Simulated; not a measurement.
ZnSiH5Cl: molecular dynamics (part 1 of 3)

- system: ZnSiH5Cl
- method: RKS BLYP-D4/def2-SVP

It belongs to a series of runs on one base structure; here: dynamics from the highest image of the converged band. Figures and captions count atoms from 1; the log counts them from 0 in places.

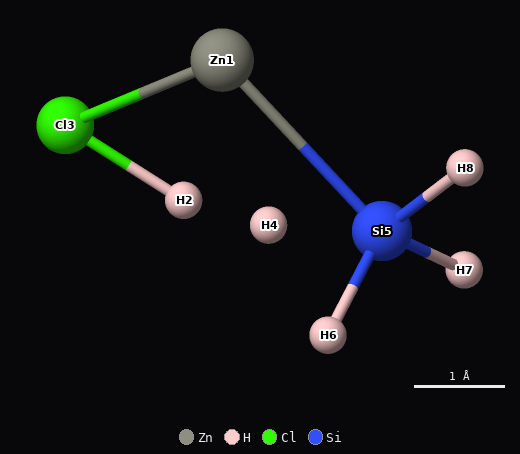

Fig. 1: The starting structure (ball-and-stick view, seen at a tilt; atoms are numbered from 1 in the order of the input). Sticks mark near contacts. Bond lengths as drawn: Cl–H 1.57 Å, Cl–Zn 2.61 Å, H–Si 1.50 to 1.51 Å and Si–Zn 2.64 Å.

**Input**
```yaml
crystal:
  periodic: [false, false, false]
  atoms:
    - { symbol: Zn, position_ang: [-1.448143, -0.194988, -1.284895] }
    - { symbol: H, position_ang: [-0.070303, -1.654824, 0.09325] }
    - { symbol: Cl, position_ang: [-1.143134, -2.655252, -0.464695] }
    - { symbol: H, position_ang: [0.466968, -0.804585, 0.205211] }
    - { symbol: Si, position_ang: [0.397566, 0.990299, 0.187296] }
    - { symbol: H, position_ang: [-0.254473, 1.103576, 1.531414] }
    - { symbol: H, position_ang: [1.898425, 0.933654, 0.289351] }
    - { symbol: H, position_ang: [0.153193, 2.282219, -0.55693] }
basis:
  gaussian: { orbitals: def2-SVP }
hamiltonian:
  xc: blyp
  dispersion: d4
md:
  timestep: 0.5
  n_steps: 200
  ensemble: nve
  temperature: 300.0
  initial_velocities: maxwell_boltzmann
  seed: 6448
```

Launch command:
```bash
dft run input.yaml --threads 2 --pin off --max-ram 3072MiB --backend cpu --events-out ev --progress --plain --runs-dir out
```

**What the program printed**
```
Engine: dft, aarch64-unknown-linux-gnu
Functional definition: BLYP
  parameter beta = 0.0042
  parameter a = 0.04918
  parameter b = 0.132
  parameter c = 0.2533
  parameter d = 0.349
  exchange = b88_x(beta = beta)
  correlation = lyp_c(a = a, b = b, c = c, d = d)
1039 factors; their error is unknown
mean field evaluation 1: about -68882.7815 eV, gradient 4.2e1 eV
mean field evaluation 2: about -68872.5146 eV, gradient 7.5e1 eV
mean field evaluation 4: about -68887.5428 eV, gradient 6.5e0 eV
mean field evaluation 8: about -68887.7177 eV, gradient 1.6e-1 eV
mean field evaluation 16: about -68887.6492 eV, gradient 9.0e-5 eV
mean field -68887.64920477 eV, -2531.5744145497 hartree, gradient 2.1e-5 eV, S^2 0.000000; 0 other end points of the search recorded, 0 dependent functions left out
the calculation of the forces begins
reference -68887.64955007 eV, -2531.5744272392 hartree; 33, 33 occupied and 59, 59 virtual orbitals, 1039 factors
md step     0: t =     0.00 fs  T =   300.0 K  F+E_penalty+E_count = -68888.03069989 eV  E_kin = 0.232668 eV  conserved = -68887.79803189 eV  (27 SCF iters)
these checks for a lower state are left out or cut short: starts, cluster_reference, orbital_swaps, neighbouring_geometries, increment
1039 factors; their error is unknown
mean field -68887.64623946 eV, -2531.5743055764 hartree, gradient 2.4e-5 eV, S^2 0.000000; 0 other end points of the search recorded, 0 dependent functions left out
the calculation of the forces begins
reference -68887.64658478 eV, -2531.5743182668 hartree; 33, 33 occupied and 59, 59 virtual orbitals, 1039 factors
md step     1: t =     0.50 fs  T =   295.7 K  F+E_penalty+E_count = -68888.02730546 eV  E_kin = 0.229296 eV  conserved = -68887.79800947 eV  (30 SCF iters, 3 dispersion substeps)
[... from here on the SCF iterations and repeated set-up lines of each step are left out, up to the last step ...]
md step     2: t =     1.00 fs  T =   282.5 K  F+E_penalty+E_count = -68888.01700820 eV  E_kin = 0.219066 eV  conserved = -68887.79794259 eV  (30 SCF iters, 3 dispersion substeps)
md step     3: t =     1.50 fs  T =   261.9 K  F+E_penalty+E_count = -68888.00098216 eV  E_kin = 0.203140 eV  conserved = -68887.79784221 eV  (30 SCF iters, 3 dispersion substeps)
md step     4: t =     2.00 fs  T =   236.5 K  F+E_penalty+E_count = -68887.98113844 eV  E_kin = 0.183415 eV  conserved = -68887.79772382 eV  (30 SCF iters, 3 dispersion substeps)
md step     5: t =     2.50 fs  T =   209.0 K  F+E_penalty+E_count = -68887.95969946 eV  E_kin = 0.162094 eV  conserved = -68887.79760527 eV  (30 SCF iters, 3 dispersion substeps)
md step     6: t =     3.00 fs  T =   182.1 K  F+E_penalty+E_count = -68887.93872804 eV  E_kin = 0.141227 eV  conserved = -68887.79750138 eV  (32 SCF iters, 3 dispersion substeps)
md step     7: t =     3.50 fs  T =   157.9 K  F+E_penalty+E_count = -68887.91987312 eV  E_kin = 0.122452 eV  conserved = -68887.79742152 eV  (32 SCF iters, 3 dispersion substeps)
md step     8: t =     4.00 fs  T =   137.9 K  F+E_penalty+E_count = -68887.90431238 eV  E_kin = 0.106940 eV  conserved = -68887.79737199 eV  (31 SCF iters, 3 dispersion substeps)
md step     9: t =     4.50 fs  T =   123.0 K  F+E_penalty+E_count = -68887.89274352 eV  E_kin = 0.095388 eV  conserved = -68887.79735518 eV  (32 SCF iters, 3 dispersion substeps)
md step    10: t =     5.00 fs  T =   113.5 K  F+E_penalty+E_count = -68887.88538295 eV  E_kin = 0.088013 eV  conserved = -68887.79736973 eV  (32 SCF iters, 3 dispersion substeps)
md step    11: t =     5.50 fs  T =   109.1 K  F+E_penalty+E_count = -68887.88199114 eV  E_kin = 0.084581 eV  conserved = -68887.79741044 eV  (31 SCF iters, 3 dispersion substeps)
md step    12: t =     6.00 fs  T =   108.9 K  F+E_penalty+E_count = -68887.88194114 eV  E_kin = 0.084471 eV  conserved = -68887.79747055 eV  (32 SCF iters, 3 dispersion substeps)
md step    13: t =     6.50 fs  T =   111.9 K  F+E_penalty+E_count = -68887.88431613 eV  E_kin = 0.086774 eV  conserved = -68887.79754212 eV  (32 SCF iters, 3 dispersion substeps)
md step    14: t =     7.00 fs  T =   116.6 K  F+E_penalty+E_count = -68887.88802223 eV  E_kin = 0.090405 eV  conserved = -68887.79761736 eV  (32 SCF iters, 3 dispersion substeps)
md step    15: t =     7.50 fs  T =   121.5 K  F+E_penalty+E_count = -68887.89190355 eV  E_kin = 0.094216 eV  conserved = -68887.79768720 eV  (32 SCF iters, 3 dispersion substeps)
md step    16: t =     8.00 fs  T =   125.2 K  F+E_penalty+E_count = -68887.89487168 eV  E_kin = 0.097127 eV  conserved = -68887.79774483 eV  (31 SCF iters, 3 dispersion substeps)
md step    17: t =     8.50 fs  T =   126.7 K  F+E_penalty+E_count = -68887.89604339 eV  E_kin = 0.098263 eV  conserved = -68887.79778065 eV  (29 SCF iters, 3 dispersion substeps)
md step    18: t =     9.00 fs  T =   125.2 K  F+E_penalty+E_count = -68887.89489902 eV  E_kin = 0.097114 eV  conserved = -68887.79778534 eV  (32 SCF iters, 3 dispersion substeps)
md step    19: t =     9.50 fs  T =   120.8 K  F+E_penalty+E_count = -68887.89142976 eV  E_kin = 0.093678 eV  conserved = -68887.79775215 eV  (31 SCF iters, 3 dispersion substeps)
md step    20: t =    10.00 fs  T =   114.2 K  F+E_penalty+E_count = -68887.88623782 eV  E_kin = 0.088557 eV  conserved = -68887.79768067 eV  (32 SCF iters, 3 dispersion substeps)
md step    21: t =    10.50 fs  T =   107.0 K  F+E_penalty+E_count = -68887.88053953 eV  E_kin = 0.082963 eV  conserved = -68887.79757697 eV  (32 SCF iters, 3 dispersion substeps)
md step    22: t =    11.00 fs  T =   101.3 K  F+E_penalty+E_count = -68887.87603988 eV  E_kin = 0.078583 eV  conserved = -68887.79745723 eV  (32 SCF iters, 3 dispersion substeps)
md step    23: t =    11.50 fs  T =    99.7 K  F+E_penalty+E_count = -68887.87465571 eV  E_kin = 0.077309 eV  conserved = -68887.79734675 eV  (32 SCF iters, 3 dispersion substeps)
md step    24: t =    12.00 fs  T =   104.2 K  F+E_penalty+E_count = -68887.87811517 eV  E_kin = 0.080842 eV  conserved = -68887.79727350 eV  (32 SCF iters, 3 dispersion substeps)
md step    25: t =    12.50 fs  T =   116.4 K  F+E_penalty+E_count = -68887.88752450 eV  E_kin = 0.090264 eV  conserved = -68887.79726055 eV  (32 SCF iters, 3 dispersion substeps)
md step    26: t =    13.00 fs  T =   136.3 K  F+E_penalty+E_count = -68887.90303080 eV  E_kin = 0.105714 eV  conserved = -68887.79731722 eV  (33 SCF iters, 3 dispersion substeps)
md step    27: t =    13.50 fs  T =   162.8 K  F+E_penalty+E_count = -68887.92370933 eV  E_kin = 0.126274 eV  conserved = -68887.79743503 eV  (32 SCF iters, 3 dispersion substeps)
md step    28: t =    14.00 fs  T =   193.6 K  F+E_penalty+E_count = -68887.94772826 eV  E_kin = 0.150138 eV  conserved = -68887.79759028 eV  (33 SCF iters, 3 dispersion substeps)
md step    29: t =    14.50 fs  T =   225.6 K  F+E_penalty+E_count = -68887.97272851 eV  E_kin = 0.174976 eV  conserved = -68887.79775250 eV  (33 SCF iters, 3 dispersion substeps)
md step    30: t =    15.00 fs  T =   255.8 K  F+E_penalty+E_count = -68887.99626862 eV  E_kin = 0.198375 eV  conserved = -68887.79789409 eV  (33 SCF iters, 3 dispersion substeps)
md step    31: t =    15.50 fs  T =   281.3 K  F+E_penalty+E_count = -68888.01619366 eV  E_kin = 0.218198 eV  conserved = -68887.79799520 eV  (33 SCF iters, 3 dispersion substeps)
md step    32: t =    16.00 fs  T =   300.2 K  F+E_penalty+E_count = -68888.03088981 eV  E_kin = 0.232844 eV  conserved = -68887.79804538 eV  (33 SCF iters, 3 dispersion substeps)
md step    33: t =    16.50 fs  T =   311.3 K  F+E_penalty+E_count = -68888.03945937 eV  E_kin = 0.241420 eV  conserved = -68887.79803897 eV  (33 SCF iters, 3 dispersion substeps)
md step    34: t =    17.00 fs  T =   314.4 K  F+E_penalty+E_count = -68888.04185053 eV  E_kin = 0.243874 eV  conserved = -68887.79797626 eV  (31 SCF iters, 3 dispersion substeps)
md step    35: t =    17.50 fs  T =   310.8 K  F+E_penalty+E_count = -68888.03889500 eV  E_kin = 0.241028 eV  conserved = -68887.79786656 eV  (30 SCF iters, 3 dispersion substeps)
md step    36: t =    18.00 fs  T =   302.3 K  F+E_penalty+E_count = -68888.03219118 eV  E_kin = 0.234462 eV  conserved = -68887.79772914 eV  (31 SCF iters, 3 dispersion substeps)
md step    37: t =    18.50 fs  T =   291.7 K  F+E_penalty+E_count = -68888.02380651 eV  E_kin = 0.226215 eV  conserved = -68887.79759120 eV  (31 SCF iters, 3 dispersion substeps)
md step    38: t =    19.00 fs  T =   281.5 K  F+E_penalty+E_count = -68888.01583800 eV  E_kin = 0.218355 eV  conserved = -68887.79748298 eV  (31 SCF iters, 3 dispersion substeps)
md step    39: t =    19.50 fs  T =   274.0 K  F+E_penalty+E_count = -68888.00994276 eV  E_kin = 0.212517 eV  conserved = -68887.79742529 eV  (31 SCF iters, 3 dispersion substeps)
md step    40: t =    20.00 fs  T =   270.3 K  F+E_penalty+E_count = -68888.00701727 eV  E_kin = 0.209597 eV  conserved = -68887.79742046 eV  (31 SCF iters, 3 dispersion substeps)
md step    41: t =    20.50 fs  T =   270.4 K  F+E_penalty+E_count = -68888.00716051 eV  E_kin = 0.209708 eV  conserved = -68887.79745288 eV  (31 SCF iters, 3 dispersion substeps)
md step    42: t =    21.00 fs  T =   273.9 K  F+E_penalty+E_count = -68888.00991600 eV  E_kin = 0.212419 eV  conserved = -68887.79749662 eV  (31 SCF iters, 3 dispersion substeps)
md step    43: t =    21.50 fs  T =   280.0 K  F+E_penalty+E_count = -68888.01465331 eV  E_kin = 0.217122 eV  conserved = -68887.79753164 eV  (31 SCF iters, 3 dispersion substeps)
md step    44: t =    22.00 fs  T =   288.0 K  F+E_penalty+E_count = -68888.02088134 eV  E_kin = 0.223331 eV  conserved = -68887.79754999 eV  (32 SCF iters, 3 dispersion substeps)
md step    45: t =    22.50 fs  T =   297.6 K  F+E_penalty+E_count = -68888.02837018 eV  E_kin = 0.230816 eV  conserved = -68887.79755448 eV  (31 SCF iters, 3 dispersion substeps)
md step    46: t =    23.00 fs  T =   308.8 K  F+E_penalty+E_count = -68888.03707716 eV  E_kin = 0.239522 eV  conserved = -68887.79755515 eV  (32 SCF iters, 3 dispersion substeps)
md step    47: t =    23.50 fs  T =   321.6 K  F+E_penalty+E_count = -68888.04697017 eV  E_kin = 0.249411 eV  conserved = -68887.79755919 eV  (32 SCF iters, 3 dispersion substeps)
md step    48: t =    24.00 fs  T =   335.7 K  F+E_penalty+E_count = -68888.05790422 eV  E_kin = 0.260337 eV  conserved = -68887.79756737 eV  (32 SCF iters, 3 dispersion substeps)
md step    49: t =    24.50 fs  T =   350.8 K  F+E_penalty+E_count = -68888.06964584 eV  E_kin = 0.272070 eV  conserved = -68887.79757606 eV  (32 SCF iters, 3 dispersion substeps)
md step    50: t =    25.00 fs  T =   366.8 K  F+E_penalty+E_count = -68888.08202144 eV  E_kin = 0.284444 eV  conserved = -68887.79757782 eV  (32 SCF iters, 3 dispersion substeps)
md step    51: t =    25.50 fs  T =   383.6 K  F+E_penalty+E_count = -68888.09508803 eV  E_kin = 0.297517 eV  conserved = -68887.79757102 eV  (33 SCF iters, 3 dispersion substeps)
md step    52: t =    26.00 fs  T =   401.8 K  F+E_penalty+E_count = -68888.10916799 eV  E_kin = 0.311604 eV  conserved = -68887.79756406 eV  (34 SCF iters, 3 dispersion substeps)
md step    53: t =    26.50 fs  T =   421.8 K  F+E_penalty+E_count = -68888.12466343 eV  E_kin = 0.327098 eV  conserved = -68887.79756528 eV  (33 SCF iters, 3 dispersion substeps)
md step    54: t =    27.00 fs  T =   443.9 K  F+E_penalty+E_count = -68888.14181288 eV  E_kin = 0.344244 eV  conserved = -68887.79756902 eV  (49 SCF iters, 3 dispersion substeps)
md step    55: t =    27.50 fs  T =   468.3 K  F+E_penalty+E_count = -68888.16074900 eV  E_kin = 0.363205 eV  conserved = -68887.79754396 eV  (31 SCF iters, 3 dispersion substeps)
md step    56: t =    28.00 fs  T =   495.9 K  F+E_penalty+E_count = -68888.18203835 eV  E_kin = 0.384592 eV  conserved = -68887.79744684 eV  (32 SCF iters, 3 dispersion substeps)
md step    57: t =    28.50 fs  T =   528.8 K  F+E_penalty+E_count = -68888.20736138 eV  E_kin = 0.410093 eV  conserved = -68887.79726872 eV  (31 SCF iters, 3 dispersion substeps)
md step    58: t =    29.00 fs  T =   570.5 K  F+E_penalty+E_count = -68888.23957229 eV  E_kin = 0.442487 eV  conserved = -68887.79708549 eV  (31 SCF iters, 3 dispersion substeps)
md step    59: t =    29.50 fs  T =   624.6 K  F+E_penalty+E_count = -68888.28147108 eV  E_kin = 0.484425 eV  conserved = -68887.79704650 eV  (31 SCF iters, 3 dispersion substeps)
md step    60: t =    30.00 fs  T =   691.6 K  F+E_penalty+E_count = -68888.33360964 eV  E_kin = 0.536355 eV  conserved = -68887.79725473 eV  (31 SCF iters, 3 dispersion substeps)
md step    61: t =    30.50 fs  T =   767.4 K  F+E_penalty+E_count = -68888.39285420 eV  E_kin = 0.595200 eV  conserved = -68887.79765378 eV  (31 SCF iters, 3 dispersion substeps)
md step    62: t =    31.00 fs  T =   844.9 K  F+E_penalty+E_count = -68888.45330106 eV  E_kin = 0.655249 eV  conserved = -68887.79805220 eV  (32 SCF iters, 3 dispersion substeps)
md step    63: t =    31.50 fs  T =   916.5 K  F+E_penalty+E_count = -68888.50911257 eV  E_kin = 0.710833 eV  conserved = -68887.79827978 eV  (31 SCF iters, 3 dispersion substeps)
md step    64: t =    32.00 fs  T =   978.4 K  F+E_penalty+E_count = -68888.55709808 eV  E_kin = 0.758805 eV  conserved = -68887.79829271 eV  (30 SCF iters, 3 dispersion substeps)
md step    65: t =    32.50 fs  T =  1030.6 K  F+E_penalty+E_count = -68888.59741551 eV  E_kin = 0.799256 eV  conserved = -68887.79815930 eV  (30 SCF iters, 3 dispersion substeps)
md step    66: t =    33.00 fs  T =  1075.9 K  F+E_penalty+E_count = -68888.63243939 eV  E_kin = 0.834456 eV  conserved = -68887.79798367 eV  (30 SCF iters, 3 dispersion substeps)
md step    67: t =    33.50 fs  T =  1118.1 K  F+E_penalty+E_count = -68888.66499830 eV  E_kin = 0.867164 eV  conserved = -68887.79783442 eV  (31 SCF iters, 3 dispersion substeps)
md step    68: t =    34.00 fs  T =  1159.9 K  F+E_penalty+E_count = -68888.69730842 eV  E_kin = 0.899579 eV  conserved = -68887.79772907 eV  (31 SCF iters, 3 dispersion substeps)
md step    69: t =    34.50 fs  T =  1203.3 K  F+E_penalty+E_count = -68888.73091799 eV  E_kin = 0.933252 eV  conserved = -68887.79766573 eV  (31 SCF iters, 3 dispersion substeps)
md step    70: t =    35.00 fs  T =  1249.8 K  F+E_penalty+E_count = -68888.76691232 eV  E_kin = 0.969258 eV  conserved = -68887.79765435 eV  (31 SCF iters, 3 dispersion substeps)
md step    71: t =    35.50 fs  T =  1299.7 K  F+E_penalty+E_count = -68888.80571072 eV  E_kin = 1.007996 eV  conserved = -68887.79771494 eV  (30 SCF iters, 3 dispersion substeps)
md step    72: t =    36.00 fs  T =  1352.2 K  F+E_penalty+E_count = -68888.84651775 eV  E_kin = 1.048677 eV  conserved = -68887.79784105 eV  (31 SCF iters, 3 dispersion substeps)
md step    73: t =    36.50 fs  T =  1404.5 K  F+E_penalty+E_count = -68888.88721926 eV  E_kin = 1.089253 eV  conserved = -68887.79796660 eV  (30 SCF iters, 3 dispersion substeps)
md step    74: t =    37.00 fs  T =  1453.7 K  F+E_penalty+E_count = -68888.92545141 eV  E_kin = 1.127463 eV  conserved = -68887.79798809 eV  (31 SCF iters, 3 dispersion substeps)
md step    75: t =    37.50 fs  T =  1498.9 K  F+E_penalty+E_count = -68888.96035096 eV  E_kin = 1.162504 eV  conserved = -68887.79784724 eV  (31 SCF iters, 3 dispersion substeps)
md step    76: t =    38.00 fs  T =  1542.0 K  F+E_penalty+E_count = -68888.99351824 eV  E_kin = 1.195908 eV  conserved = -68887.79761054 eV  (31 SCF iters, 3 dispersion substeps)
md step    77: t =    38.50 fs  T =  1586.7 K  F+E_penalty+E_count = -68889.02802494 eV  E_kin = 1.230562 eV  conserved = -68887.79746297 eV  (30 SCF iters, 3 dispersion substeps)
md step    78: t =    39.00 fs  T =  1635.2 K  F+E_penalty+E_count = -68889.06576605 eV  E_kin = 1.268212 eV  conserved = -68887.79755448 eV  (31 SCF iters, 3 dispersion substeps)
md step    79: t =    39.50 fs  T =  1685.8 K  F+E_penalty+E_count = -68889.10532758 eV  E_kin = 1.307476 eV  conserved = -68887.79785125 eV  (31 SCF iters, 3 dispersion substeps)
md step    80: t =    40.00 fs  T =  1733.3 K  F+E_penalty+E_count = -68889.14246013 eV  E_kin = 1.344295 eV  conserved = -68887.79816530 eV  (32 SCF iters, 3 dispersion substeps)
md step    81: t =    40.50 fs  T =  1772.2 K  F+E_penalty+E_count = -68889.17276738 eV  E_kin = 1.374444 eV  conserved = -68887.79832349 eV  (30 SCF iters, 3 dispersion substeps)
md step    82: t =    41.00 fs  T =  1799.9 K  F+E_penalty+E_count = -68889.19422102 eV  E_kin = 1.395937 eV  conserved = -68887.79828397 eV  (32 SCF iters, 3 dispersion substeps)
md step    83: t =    41.50 fs  T =  1817.6 K  F+E_penalty+E_count = -68889.20777696 eV  E_kin = 1.409665 eV  conserved = -68887.79811189 eV  (31 SCF iters, 3 dispersion substeps)
md step    84: t =    42.00 fs  T =  1828.9 K  F+E_penalty+E_count = -68889.21632136 eV  E_kin = 1.418422 eV  conserved = -68887.79789921 eV  (32 SCF iters, 3 dispersion substeps)
md step    85: t =    42.50 fs  T =  1838.0 K  F+E_penalty+E_count = -68889.22322416 eV  E_kin = 1.425518 eV  conserved = -68887.79770651 eV  (32 SCF iters, 3 dispersion substeps)
md step    86: t =    43.00 fs  T =  1848.9 K  F+E_penalty+E_count = -68889.23147536 eV  E_kin = 1.433905 eV  conserved = -68887.79757064 eV  (30 SCF iters, 3 dispersion substeps)
md step    87: t =    43.50 fs  T =  1864.1 K  F+E_penalty+E_count = -68889.24325474 eV  E_kin = 1.445731 eV  conserved = -68887.79752418 eV  (32 SCF iters, 3 dispersion substeps)
md step    88: t =    44.00 fs  T =  1884.8 K  F+E_penalty+E_count = -68889.25939060 eV  E_kin = 1.461806 eV  conserved = -68887.79758425 eV  (31 SCF iters, 3 dispersion substeps)
md step    89: t =    44.50 fs  T =  1909.9 K  F+E_penalty+E_count = -68889.27894627 eV  E_kin = 1.481234 eV  conserved = -68887.79771207 eV  (31 SCF iters, 3 dispersion substeps)
md step    90: t =    45.00 fs  T =  1936.7 K  F+E_penalty+E_count = -68889.29980721 eV  E_kin = 1.502004 eV  conserved = -68887.79780279 eV  (31 SCF iters, 3 dispersion substeps)
md step    91: t =    45.50 fs  T =  1963.3 K  F+E_penalty+E_count = -68889.32039098 eV  E_kin = 1.522638 eV  conserved = -68887.79775262 eV  (31 SCF iters, 3 dispersion substeps)
md step    92: t =    46.00 fs  T =  1990.4 K  F+E_penalty+E_count = -68889.34125853 eV  E_kin = 1.543689 eV  conserved = -68887.79756924 eV  (32 SCF iters, 3 dispersion substeps)
md step    93: t =    46.50 fs  T =  2021.1 K  F+E_penalty+E_count = -68889.36493002 eV  E_kin = 1.567507 eV  conserved = -68887.79742265 eV  (32 SCF iters, 3 dispersion substeps)
md step    94: t =    47.00 fs  T =  2057.7 K  F+E_penalty+E_count = -68889.39335206 eV  E_kin = 1.595840 eV  conserved = -68887.79751206 eV  (32 SCF iters, 3 dispersion substeps)
md step    95: t =    47.50 fs  T =  2098.1 K  F+E_penalty+E_count = -68889.42503427 eV  E_kin = 1.627189 eV  conserved = -68887.79784535 eV  (31 SCF iters, 3 dispersion substeps)
md step    96: t =    48.00 fs  T =  2136.2 K  F+E_penalty+E_count = -68889.45495806 eV  E_kin = 1.656751 eV  conserved = -68887.79820715 eV  (32 SCF iters, 3 dispersion substeps)
md step    97: t =    48.50 fs  T =  2165.3 K  F+E_penalty+E_count = -68889.47769470 eV  E_kin = 1.679328 eV  conserved = -68887.79836672 eV  (31 SCF iters, 3 dispersion substeps)
md step    98: t =    49.00 fs  T =  2182.4 K  F+E_penalty+E_count = -68889.49083920 eV  E_kin = 1.692581 eV  conserved = -68887.79825800 eV  (31 SCF iters, 3 dispersion substeps)
md step    99: t =    49.50 fs  T =  2189.5 K  F+E_penalty+E_count = -68889.49606287 eV  E_kin = 1.698084 eV  conserved = -68887.79797842 eV  (29 SCF iters, 3 dispersion substeps)
md step   100: t =    50.00 fs  T =  2192.0 K  F+E_penalty+E_count = -68889.49767395 eV  E_kin = 1.699997 eV  conserved = -68887.79767663 eV  (31 SCF iters, 3 dispersion substeps)
md step   101: t =    50.50 fs  T =  2195.6 K  F+E_penalty+E_count = -68889.50031017 eV  E_kin = 1.702846 eV  conserved = -68887.79746394 eV  (32 SCF iters, 3 dispersion substeps)
```

Timing: the BLYP-D4/def2-SVP dynamics run behind this (8 atoms in its input) took 5.5 min (wall time) on 2 threads of Arm Neoverse V1, with a peak memory of 0.13 GiB. The host was shared, so the time is rough. The program was a development build.
